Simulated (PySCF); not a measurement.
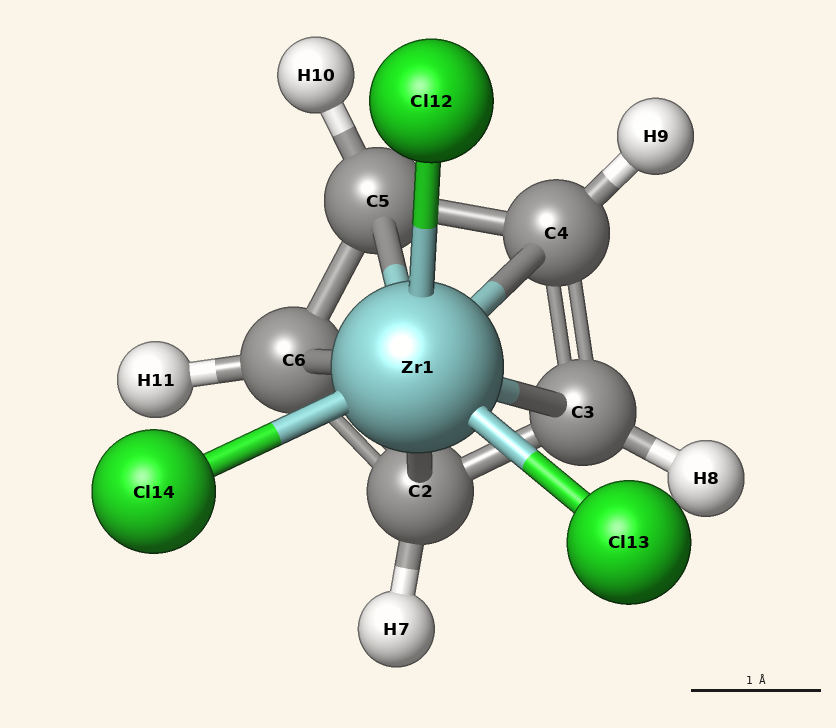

The view is orthographic, and the bar gives the scale. Charge 0, singlet. The computed structure is the end point of a PBE0-D3(BJ)/def2-SVP optimisation. No frequency run is at hand to confirm it as a minimum.

Write Cartesian coordinates in Å in the frame of the picture: x to the right, y up, z towards the viewer, origin at the mean of the atomic positions.

```xyz
14
C5H5Cl3Zr
Zr  -0.14  -0.13   1.34
C   -0.12  -1.10  -0.95
C    1.15  -0.49  -0.77
C    0.94   0.91  -0.65
C   -0.45   1.16  -0.77
C   -1.10  -0.08  -0.96
H   -0.30  -2.17  -1.04
H    2.11  -1.00  -0.70
H    1.71   1.66  -0.48
H   -0.93   2.14  -0.71
H   -2.17  -0.23  -1.07
Cl  -0.03   1.94   2.46
Cl   1.51  -1.50   2.32
Cl  -2.19  -1.10   1.97
```

Time and hardware: the PBE0-D3(BJ)/def2-SVP geometry optimisation behind this (14 atoms in its input) took 3.6 min of wall time on one thread of Arm Neoverse V2, with a peak memory of 0.81 GiB. The host was shared with other jobs, which can slow a run.
